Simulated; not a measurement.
## Bands, cutoff and cost in G0W0 for MgBrF (1T monolayer (Janus))

How do accuracy and time trade against each other in G0W0 on MgBrF (1T monolayer (Janus))?

Method: G0W0 on LDA, plane waves, PAW.

## (1) The structure

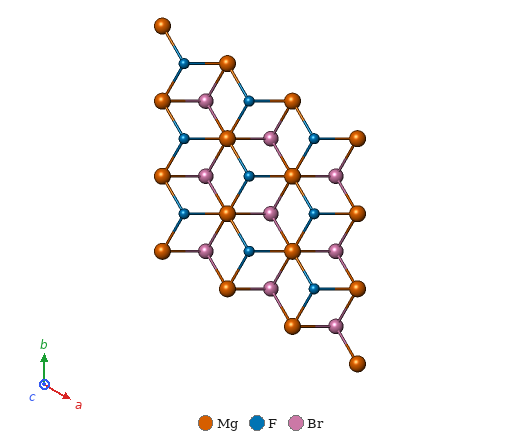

Start, viewed from above; magnesium orange, fluorine blue, bromine pink. 3×3×1 cells are drawn. Some periodic images of atoms are drawn too.

The cell holds 3 atoms: 1 Mg, 1 F and 1 Br. Cell: a = 3.414 Å, b = 3.414 Å, c = 28.000 Å, α = 90.0°, β = 90.0°, γ = 120.0°. Vacuum lies along c.

The structure was relaxed with LDA. The runs that relaxed it are not among those shown. The default PAW set here is soft_2. Its files were made with PBE. The Coulomb interaction is cut off across the vacuum.

## (2) 61 empty bands, screening to 21 eV

G0W0 replaces the xc potential by the self-energy, built once from these orbitals. Only a window of levels is corrected, while the sums run over the empty bands that the input names.

input.yaml

```yaml
crystal:
  lattice:
    - [3.4137877791, 0.0, 0.0]
    - [-1.7068938896, 2.9564269398, 0.0]
    - [0.0, 0.0, 28.0]
  atoms:
    - { symbol: Mg, position: [0.0, 0.0, 0.5146408325] }
    - { symbol: F, position: [0.3333333333, 0.6666666667, 0.5432973803] }
    - { symbol: Br, position: [0.6666666667, 0.3333333333, 0.4567026197] }
  periodic: [true, true, false]
kpoints:
  mp_grid: { grid: [6, 6, 1] }
hamiltonian:
  xc: lda
scf:
  occupations: { method: fixed }
gw:
  n_empty_bands: 61
  ecut_chi: 21.0
  qp_bands: [v2, c2]
  qp_kpoints: band_edges
  screening: { model: contour_deformation }
```

Started as:

```sh
dft run input.yaml --threads 4 --pin off --max-ram 13824MiB --backend cpu --events-out ev --progress --plain --runs-dir out
```

Numbers of over 12 decimals in the logs are rounded to 6 here.

The program printed:

```text
Engine: dft, aarch64-unknown-linux-gnu
Pseudopotentials: kind: paw
Pseudopotential: Mg, paw, valence charge 10, recommended cutoff 420 eV (normal), Mg.paw
Pseudopotential: F, paw, valence charge 7, recommended cutoff 420 eV (normal), F.paw
Pseudopotential: Br, paw, valence charge 7, recommended cutoff 420 eV (normal), Br.paw
Functional definition: SPW92
  exchange = slater_x
  correlation = pw_c
Crystal: 3 atoms, lattice volume = 282.593 Å³
Basis set: ecut = 420 eV, 5517 PW (Γ)
Bands: 16, of which v1, the nominal top of the filled ones, is band 12 counted from 1 (11 counted from 0)
Symmetry: 6 space group operations
Space group: P3m1 (ITA 156), of the structure as read, at distance tolerance 6.6e-5 Å
k-points: 7 of 36 (time reversal used)
Non-local potential: Mg, projectors of the file, l = 0: 3, l = 1: 2, l = 2: 1
Non-local potential: F, projectors of the file, l = 0: 2, l = 1: 2, l = 2: 1
Non-local potential: Br, projectors of the file, l = 0: 2, l = 1: 2, l = 2: 2
PAW form: soft (Blöchl's): semilocal exchange-correlation on the pseudo side does not see the compensation charge
PAW frozen core: Mg, regenerated for the run's functional, and the local potential with it (the file was generated under x = pbe(κ = 0.804, μ = 0.219515), c = pbe(β = 0.066725))
PAW frozen core: F, regenerated for the run's functional, and the local potential with it (the file was generated under x = pbe(κ = 0.804, μ = 0.219515), c = pbe(β = 0.066725))
PAW frozen core: Br, regenerated for the run's functional, and the local potential with it (the file was generated under x = pbe(κ = 0.804, μ = 0.219515), c = pbe(β = 0.066725))
PAW one-centre angular grid: Mg, 110 points (default); XC on 64 Gauss nodes
PAW one-centre angular grid: F, 110 points (default); XC on 64 Gauss nodes
PAW one-centre angular grid: Br, 110 points (default); XC on 64 Gauss nodes
Initial density: superposition of atomic densities (neutral atoms: chi_scale 0, normalization atom), corrected by the library's trained network
Initial wavefunctions: pseudopotential atomic-orbital guess
Functional: x = slater, c = lda
SCF iter   1: F=—  HF=-5393.282384 eV  |F-HF|=—  |Δ(HF+E_count)|=         —  Δρ=4.78e-3  dr2=5.69e-2  ethr=1.77e-3  ⟨swp⟩=7.1  Hψ=696  notcnv=0  defer=14
preconditioner: auto → none  [insulator: Δε(μ)=2.258 eV  Ē_g=11.519 eV  n_scr=16 (ndim 8)  ℏωp=8.3 eV  f_vac=0.790  ε∞_Penn≈1.5]
SCF iter   2: F=—  HF=-5393.266601 eV  |F-HF|=—  |Δ(HF+E_count)|=   1.58e-2  Δρ=2.39e-3  dr2=1.48e-2  ethr=2.37e-4  ⟨swp⟩=4.0  Hψ=300  notcnv=0  defer=14
SCF iter   3: F=—  HF=-5393.263009 eV  |F-HF|=—  |Δ(HF+E_count)|=   3.59e-3  Δρ=6.48e-4  dr2=1.68e-3  ethr=6.18e-5  ⟨swp⟩=4.1  Hψ=217  notcnv=0  defer=14
SCF iter   4: F=—  HF=-5393.262862 eV  |F-HF|=—  |Δ(HF+E_count)|=   1.47e-4  Δρ=4.07e-4  dr2=7.24e-4  ethr=6.99e-6  ⟨swp⟩=4.6  Hψ=219  notcnv=0  defer=14
SCF iter   5: F=—  HF=-5393.262768 eV  |F-HF|=—  |Δ(HF+E_count)|=   9.36e-5  Δρ=1.24e-4  dr2=2.27e-5  ethr=3.02e-6  ⟨swp⟩=3.0  Hψ=202  notcnv=0  defer=14
SCF iter   6: F=—  HF=-5393.262796 eV  |F-HF|=—  |Δ(HF+E_count)|=   2.76e-5  Δρ=2.06e-5  dr2=1.04e-6  ethr=9.45e-8  ⟨swp⟩=3.0  Hψ=264  notcnv=0  defer=14
iter 7 met the thresholds in force, and the SCF goes on: an eigenvalue changes by 15.29 meV, over its tolerance of 10.00 meV (output.eigenvalues, Limitations)
SCF iter   7: F=-5393.262800 eV  HF=-5393.262800 eV  |F-HF|=2.62e-7  |Δ(HF+E_count)|=   4.03e-6  Δρ=4.83e-6  dr2=3.78e-8  ethr=4.17e-10  ⟨swp⟩=13.7  Hψ=870  notcnv=0
SCF iter   8: F=-5393.262800 eV  HF=-5393.262800 eV  |F-HF|=3.43e-9  |Δ(HF+E_count)|=   2.67e-7  Δρ=8.35e-7  dr2=1.95e-9  ethr=1.57e-10  ⟨swp⟩=6.4  Hψ=492  notcnv=0
SCF 1 converged in 8 iterations: F = -5393.262800 eV  dr2 = 1.95e-9
  greatest PAW one-centre occupation: 1.000 electrons in one spin orbital (limit 2), on the Mg atom at site 0 (counted from 0), in its partial waves of l = 0
NSCF: frozen V_eff on 7 k-points
G₀W₀ screening: q 1/7
[... further progress lines ...]
SCF converged after 8 iterations
an eigenvalue changed by more than its tolerance at an iteration that met the thresholds in force, so the SCF went on 1 time: the last check found none over its tolerance
Free energy (F): -5393.262800 eV
Harris-Foulkes:  -5393.262800 eV  (|F-HF|=3.43e-9)
Internal energy: -5393.262800 eV  (E = F + TS)
E sigma→0 (E₀):  -5393.262800 eV
Fermi energy:    -5.732302 eV
--- Per-component energies (eV) ---
  E_band       = -659.186483
  E_kinetic    = 418.663739
  E_local      = -32307.595711  (includes V_loc(G=0)·N_el)
  E_nonlocal   = 243.958838
  E_hartree    = 15669.778825
  E_xc         = -369.810452
  E_vxc        = -245.515204  (∫ρ·V_xc dr)
  E_paw        = -2619.676920  (= ΣΔE_a)
  E_vpaw       = -108.259801  (= ΣTr[D̂ρ^β])
  E_aug_tail   = 0.002044  (compensation charges beyond the density's cutoff)
  E_ewald      = 13570.946594
  E_core_change = 0.470242  (= ΣΔE_core)
  E_smearing   = -0.000000  (= −TS)
  E_closure    = -0.000000  (closes the sum)
  Σ components = -5393.262800   (vs F -5393.262800, Δ=0.00e0)
--- Band table (eV; the first three rows and the last of 7) ---
  k-point 0: bands = [... 8 lower, -10.9397, -8.6637, -5.7323, -5.7323, -3.2174, -0.7758, -0.1300, 0.4077]
  k-point 1: bands = [... 8 lower, -10.9925, -8.4123, -7.1386, -6.0262, -2.5925, -0.2884, 0.3600, 0.8802]
  k-point 2: bands = [... 8 lower, -11.0068, -9.0086, -7.9740, -6.5309, -1.1729, 0.7185 (0.7181°), 1.0915, 1.4847]
  k-point 6: bands = [... 8 lower, -10.9360, -9.1460, -8.6031, -7.6205, 0.6557, 1.5370, 1.8099, 2.2826]
  ° read free of the cell's end (the report's vacuum.weakly_bound_levels)
--- G₀W₀: contour deformation, 6 samples at zero and on the imaginary axis and 2 off it, 36 q-points, 61 empty bands' worth ---
  eigenvalues of the whole cell's RPA ε∞ on this k-mesh (on a slab, of 1 + 4πα/V) = 1.1144, 1.4112, 1.4112; static W/v taken at q = 0 is 0.802907
  bands read: the sum over 73 bands ends inside a degenerate multiplet in 1 slot, whose members it reads at an even weight; the widest, k=0: bands 73 to 74 (counted from 1) at 1/2 each
  gw.qp_kpoints: band_edges: 5 of 7 stored k-points solved, in 1 pass; an edge of the gap read off the rows below is read off those points alone
    valence top: of the k-points left out ik 4 came nearest to being solved in a further pass, in band 12 (counted from 1, as in the quasiparticle table): it holds the edge there only if its correction is more favourable than any solved in that band by at least 1.054 eV; those differ by 0.307 eV
    conduction bottom: of the k-points left out ik 4 came nearest to being solved in a further pass, in band 14 (counted from 1, as in the quasiparticle table): it holds the edge there only if its correction is more favourable than any solved in that band by at least 2.370 eV; those differ by 1.828 eV
  `?` marks the rows in doubt; gw_qp.tsv's column doubts and the gw_qp event give each row's grounds
    ik  band        ε_KS         Σx   Σc(E_QP)       V_xc       Z   E_QP_lin       E_QP  E_QP is
     0    11     -5.7323   -20.6420     2.1958   -17.4497  0.8445    -6.7398    -6.7289  root
     0    12     -5.7323   -20.6420     2.1958   -17.4497  0.8445    -6.7398    -6.7289  root
     0    13     -3.2174    -5.2328    -2.1771    -9.2781  0.8853    -1.3121    -1.3492  root
     0    14     -0.7758    -0.9569    -0.6480    -1.9783  0.9573    -0.4019    -0.4025  root
     1    11     -7.1386   -19.7515     2.3486   -16.2062  0.8306    -8.3568    -8.3353  root
     1    12     -6.0262   -20.4592     2.2415   -17.1725  0.8418    -7.0840    -7.0714  root
     1    13     -2.5925    -5.4865    -2.1841    -9.5451  0.8840    -0.6761    -0.7180  root
     1    14     -0.2884    -0.9638    -0.6567    -2.0143  0.9559     0.1056     0.1053  root
     2    11     -7.9740   -20.5986     2.4486   -16.5364  0.8329    -9.6281    -9.5877  root
     2    12     -6.5309   -20.2474     2.3426   -16.7794  0.8369    -7.6722    -7.6563  root
     2    13     -1.1729    -5.7637    -2.3509   -10.1193  0.8780     0.8891     0.8317  root
     2    14      0.7185    -5.4704    -2.4625    -9.9830  0.8721     2.8268     2.7686  root
     3    11     -7.7497   -20.1685     2.3688   -16.3163  0.8345    -9.2650    -9.2330  root
     3    12     -6.7526   -20.1832     2.3920   -16.6331  0.8348    -7.9281    -7.9106  root
     3    13     -0.3865    -6.4472    -2.7024   -11.4371  0.8656     1.9969     1.9009  root ?
     3    14      0.7343    -6.3901    -2.7140   -11.3052  0.8637     3.0120     2.9353  root ?
     5    11     -7.7476   -20.2565     2.3797   -16.3874  0.8343    -9.2695    -9.2371  root
     5    12     -7.5464   -19.8324     2.5136   -16.0153  0.8260    -8.8773    -8.8499  root
     5    13     -0.1599    -6.5766    -2.6160   -11.4082  0.8677     2.1414     2.0557  root ?
     5    14      0.9675    -5.4032    -2.5448   -10.0021  0.8680     3.0820     3.0215  root
```

The job ended after 11 s (4 threads of Arm Neoverse V1, shared host; peak memory 0.66 GiB).

Numbers from this step:

```yaml
bands_summed: 73
plane_waves_in_the_screening_matrix: 75
q_points_in_the_mesh: 36
g0w0_gap_on_the_mesh: 5.380 eV
k_of_the_valence_top: 0, 0, 0
k_of_the_conduction_bottom: 0, 0, 0
starting_gap_on_the_mesh: 2.515 eV
z_at_the_valence_top: 0.8445
z_at_the_conduction_bottom: 0.8853
least_direct_g0w0_gap_on_the_computed_points: 5.380 eV
```

The gap on the mesh goes from 2.51 eV to 5.38 eV, a correction of +2.86 eV. Between the two edge states, bare exchange in place of the xc potential would open the gap by 7.24 eV, and correlation takes back 4.37 eV.

## (3) 174 empty bands, screening to 42 eV

Another rung: the empty bands reach about as high as the screening cutoff, so the two stay in balance.

input.yaml: that of step 2 with these lines changed.

```diff
@@ -17,4 +17,4 @@
 gw:
-  n_empty_bands: 61
-  ecut_chi: 21.0
+  n_empty_bands: 174
+  ecut_chi: 42.0
   qp_bands: [v2, c2]
```

The program printed:

```text
[...]
Crystal: 3 atoms, lattice volume = 282.593 Å³
Basis set: ecut = 420 eV, 5517 PW (Γ)
Bands: 16, of which v1, the nominal top of the filled ones, is band 12 counted from 1 (11 counted from 0)
Symmetry: 6 space group operations
[...]
k-points: 7 of 36 (time reversal used)
[...]
SCF iter   1: F=—  HF=-5393.282384 eV  |F-HF|=—  |Δ(HF+E_count)|=         —  Δρ=4.78e-3  dr2=5.69e-2  ethr=1.77e-3  ⟨swp⟩=7.1  Hψ=696  notcnv=0  defer=14
[...]
SCF iter   8: F=-5393.262800 eV  HF=-5393.262800 eV  |F-HF|=3.43e-9  |Δ(HF+E_count)|=   2.67e-7  Δρ=8.35e-7  dr2=1.95e-9  ethr=1.57e-10  ⟨swp⟩=6.4  Hψ=492  notcnv=0
SCF 1 converged in 8 iterations: F = -5393.262800 eV  dr2 = 1.95e-9
[...]
NSCF: frozen V_eff on 7 k-points
G₀W₀ screening: q 1/7
[... further progress lines ...]
SCF converged after 8 iterations
[...]
Free energy (F): -5393.262800 eV
[...]
Internal energy: -5393.262800 eV  (E = F + TS)
E sigma→0 (E₀):  -5393.262800 eV
Fermi energy:    -5.732302 eV
[...]
--- Band table (eV; the first three rows and the last of 7) ---
  k-point 0: bands = [... 8 lower, -10.9397, -8.6637, -5.7323, -5.7323, -3.2174, -0.7758, -0.1300, 0.4077]
  k-point 1: bands = [... 8 lower, -10.9925, -8.4123, -7.1386, -6.0262, -2.5925, -0.2884, 0.3600, 0.8802]
  k-point 2: bands = [... 8 lower, -11.0068, -9.0086, -7.9740, -6.5309, -1.1729, 0.7185 (0.7181°), 1.0915, 1.4847]
  k-point 6: bands = [... 8 lower, -10.9360, -9.1460, -8.6031, -7.6205, 0.6557, 1.5370, 1.8099, 2.2826]
  ° read free of the cell's end (the report's vacuum.weakly_bound_levels)
[...]
0    11     -5.7323   -20.6420     2.0075   -17.4497  0.8312    -6.9327    -6.9171  root
     0    12     -5.7323   -20.6420     2.0075   -17.4497  0.8312    -6.9327    -6.9171  root
     0    13     -3.2174    -5.2328    -2.3273    -9.2781  0.8832    -1.4698    -1.4995  root
     0    14     -0.7758    -0.9569    -0.6742    -1.9783  0.9568    -0.4282    -0.4287  root
     1    11     -7.1386   -19.7515     2.1910   -16.2062  0.8197    -8.5215    -8.4930  root
     1    12     -6.0262   -20.4592     2.0551   -17.1725  0.8289    -7.2755    -7.2578  root
     1    13     -2.5925    -5.4865    -2.3073    -9.5451  0.8811    -0.8066    -0.8411  root
     1    14     -0.2884    -0.9638    -0.6874    -2.0143  0.9552     0.0747     0.0746  root
[...]
5    11     -7.7476   -20.2565     2.3197   -16.3874  0.8213    -9.3324    -9.2970  root
     5    12     -7.5464   -19.8324     2.3692   -16.0153  0.8154    -9.0297    -8.9943  root
     5    13     -0.1599    -6.5766    -2.7563   -11.4082  0.8632     1.9829     1.9153  root
     5    14      0.9675    -5.4032    -2.7207   -10.0021  0.8632     2.8923     2.8456  root
```

Run time: 33 s. Hardware: 4 threads; peak memory 1.4 GiB; 2.1 min of CPU time.

Numbers from this step:

| Property | Result |
| --- | --- |
| bands summed | 186 |
| plane waves in the screening matrix | 167 |
| q-points in the mesh | 36 |
| G0W0 gap on the mesh | 5.418 eV |
| k of the valence top | 0, 0, 0 |
| k of the conduction bottom | 0, 0, 0 |
| starting gap on the mesh | 2.515 eV |
| Z at the valence top | 0.8312 |
| Z at the conduction bottom | 0.8832 |
| least direct G0W0 gap on the computed points | 5.418 eV |

Against the run with 6×6×1 mesh, 61 empty bands, screening to 21 eV, the gap moves by +0.04 eV.

## (4) 375 empty bands, screening to 70 eV

input.yaml: that of step 3 with these lines changed.

```diff
@@ -16,5 +16,6 @@
   occupations: { method: fixed }
+  convergence: { dr2_threshold: 1.0e-10 }
 gw:
-  n_empty_bands: 174
-  ecut_chi: 42.0
+  n_empty_bands: 375
+  ecut_chi: 70.0
   qp_bands: [v2, c2]
```

The program printed:

```text
[...]
Crystal: 3 atoms, lattice volume = 282.593 Å³
Basis set: ecut = 420 eV, 5517 PW (Γ)
Bands: 16, of which v1, the nominal top of the filled ones, is band 12 counted from 1 (11 counted from 0)
Symmetry: 6 space group operations
[...]
k-points: 7 of 36 (time reversal used)
[...]
1    14     -0.2905    -0.9618    -0.7011    -2.0124  0.9551     0.0591     0.0590  root
[...]
5    11     -7.7477   -20.2565     2.1693   -16.3874  0.8148    -9.4916    -9.4475  root
     5    12     -7.5464   -19.8325     2.1770   -16.0153  0.8111    -9.2325    -9.1866  root
     5    13     -0.1599    -6.5765    -2.8527   -11.4080  0.8605     1.8753     1.8188  root
     5    14      0.9674    -5.4030    -2.8176   -10.0016  0.8610     2.7884     2.7485  root
[key lines of the parts left out:]
SCF converged after 10 iterations
Free energy (F): -5393.262800 eV
Fermi energy:    -5.732340 eV
```

Elapsed: 2.2 min, on 4 threads; peak memory 3.1 GiB; 8.3 min of CPU time.

Numbers from this step:

```
bands summed                                 : 387
plane waves in the screening matrix          : 381
G0W0 gap on the mesh                         : 5.604 eV
k of the valence top                         : 0, 0, 0
k of the conduction bottom                   : 0, 0, 0
starting gap on the mesh                     : 2.515 eV
least direct G0W0 gap on the computed points : 5.604 eV
```

Against the run with 6×6×1 mesh, 174 empty bands, screening to 42 eV, the gap moves by +0.19 eV.

## (5) 690 empty bands, screening to 105 eV

input.yaml: that of step 4 with these lines changed.

```diff
@@ -16,6 +16,5 @@
   occupations: { method: fixed }
-  convergence: { dr2_threshold: 1.0e-10 }
 gw:
-  n_empty_bands: 375
-  ecut_chi: 70.0
+  n_empty_bands: 690
+  ecut_chi: 105.0
   qp_bands: [v2, c2]
```

The program printed:

```text
[...]
Crystal: 3 atoms, lattice volume = 282.593 Å³
Basis set: ecut = 420 eV, 5517 PW (Γ)
Bands: 16, of which v1, the nominal top of the filled ones, is band 12 counted from 1 (11 counted from 0)
Symmetry: 6 space group operations
[...]
k-points: 7 of 36 (time reversal used)
[...]
1    14     -0.2884    -0.9638    -0.7096    -2.0143  0.9550     0.0525     0.0524  root
[...]
5    11     -7.7476   -20.2565     2.0003   -16.3874  0.8120    -9.6728    -9.6164  root
     5    12     -7.5464   -19.8324     2.0043   -16.0153  0.8086    -9.4154    -9.3592  root
     5    13     -0.1599    -6.5766    -2.9022   -11.4082  0.8595     1.8208     1.7695  root
     5    14      0.9675    -5.4032    -2.8716   -10.0021  0.8604     2.7314     2.6947  root
[key lines of the parts left out:]
SCF converged after 8 iterations
Free energy (F): -5393.262800 eV
Fermi energy:    -5.732302 eV
```

The job ended after 8.6 min (4 threads; peak memory 6.5 GiB).

Numbers from this step:

- bands summed: 702
- plane waves in the screening matrix: 665
- G0W0 gap on the mesh: 5.814 eV
- k of the valence top: 0, 0, 0
- k of the conduction bottom: 0, 0, 0
- starting gap on the mesh: 2.515 eV
- least direct G0W0 gap on the computed points: 5.814 eV

Against the run with 6×6×1 mesh, 375 empty bands, screening to 70 eV, the gap moves by +0.21 eV.

(Part 1 of 2 ends here.)

[Paths, hosts, dates, memory and timing lines, banners, echoed tables and standing remarks are left out of the program output.]

[Logs are printed without paths, hosts, clocks, repeated set-up lines and the standing remarks that a program may print on its own settings, such as how far it seeks lower states.]

[Runs of the session that timed out or met a known fault of the program may be left out.]

[Cells called generated may have been cut or substituted from an entry of the Crystallography Open Database or the Materials Project.]

[Hosts, paths, dates, database ids (printed as entryN), source tags and the programs' standing remarks are cut or masked in the printed files.]
